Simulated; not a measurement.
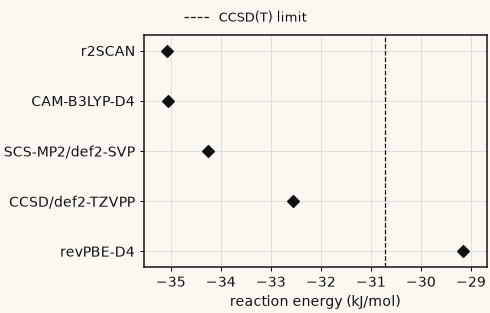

Electronic reaction energy of CH₅BO₂ (CB(O)O) + HF (F) → CH₄BFO (CB(O)F) + H₂O (O) (SMILES in brackets) at several levels (functionals in def2-TZVPP unless a basis is named), isolated molecules at PBE0-D4 triple-zeta geometries, minima by their frequencies, no zero-point or thermal terms. The line is frozen-core CCSD(T) at the basis limit (MP2 extrapolated from triple and quadruple zeta, plus CCSD(T) less MP2 in a smaller set). No dispersion term is added to r2SCAN. The distance of SCS-MP2/def2-SVP and CCSD/def2-TZVPP to the limit includes basis error.

### Which level comes closest to the line (CCSD(T) limit), and which misses most?

Closest revPBE-D4 (−29.2 kJ/mol), against −30.7 kJ/mol; farthest r2SCAN (−35.1 kJ/mol).

### What do zero-point energy and temperature add?

Zero-point change 0.2 kJ/mol; at 298.15 K and 1 bar the CCSD(T) limit plus thermal terms gives an enthalpy of reaction of −30.4 and a free energy of −32.1 kJ/mol (harmonic PBE0-D4 modes, ideal gas).
